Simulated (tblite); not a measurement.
Frequency calculation of CH₄As

CH₄As, multiplicity 2, SMILES [CH2][AsH2], computed with GFN2-xTB harmonic vibrations, gas phase (tblite 0.8.0).

It belongs to a series of runs on one base structure; here: H removed from sp3 C.

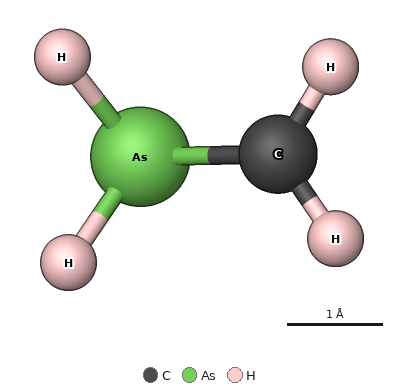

**Figure 1.** The structure (ball-and-stick view, seen at a tilt).

Input
```
{"job": {"kind": "ir", "xc": "GFN2-xTB", "basis": "xTB"}, "charge": 0, "multiplicity": 2}
C     -0.853845     0.014121    -0.117067
As     0.859052    -0.002878     0.655685
H     -1.427359     0.930842    -0.095691
H     -1.460519    -0.879298    -0.062362
H      1.422611    -1.112411    -0.180354
H      1.463182     1.051613    -0.221786
```

The first line tells a small driver script what to run in tblite; the rest is the geometry in Å.

Run on 1 CPU thread, shared host.

Launch command:
```bash
OMP_NUM_THREADS=1 python <driver script> task.json out
```

What the program printed
```
mode    cm-1     km/mol
  1     256.9      2.26
  2     549.8     19.00
  3     614.9      1.22
  4     664.7     57.48
  5     759.2     46.36
  6     865.3     58.25
  7     960.2    163.83
  8    1366.8      4.70
  9    1908.6    835.84
 10    1911.4    486.13
 11    3025.4     28.51
 12    3056.0     41.19
```

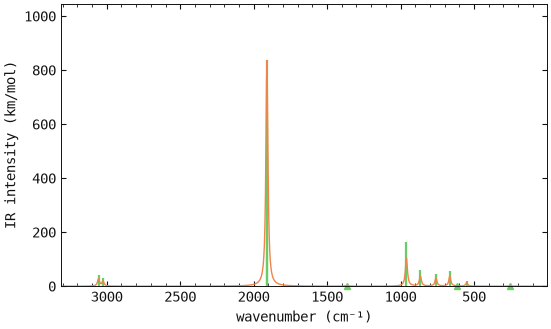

**Figure 2.** Harmonic infrared spectrum, unscaled: sticks (degenerate modes added up, dark ones marked on the axis) with a Lorentzian envelope of 16 cm⁻¹ full width, scaled to the tallest stick. 12 modes from 257 to 3056 cm⁻¹, none imaginary. The strongest line is at 1909 cm⁻¹ (836 km/mol). All modes, in cm⁻¹ (km/mol): 257 (2.3), 550 (19.0), 615 (1.2), 665 (57), 759 (46), 865 (58), 960 (164), 1367 (4.7), 1909 (836), 1911 (486), 3025 (29), 3056 (41).

Results in brief

| quantity | value |
| --- | --- |
| outcome | converged |
| total energy | −175.3853 eV |
| zero-point energy | 22.7860 kcal/mol |
| peak memory | 0.18 GiB |

The GFN2-xTB harmonic vibrations run behind this (6 atoms in its input) took 0.09 s (wall time) on one thread of Arm Neoverse N1. The machine was shared, so the time is rough.
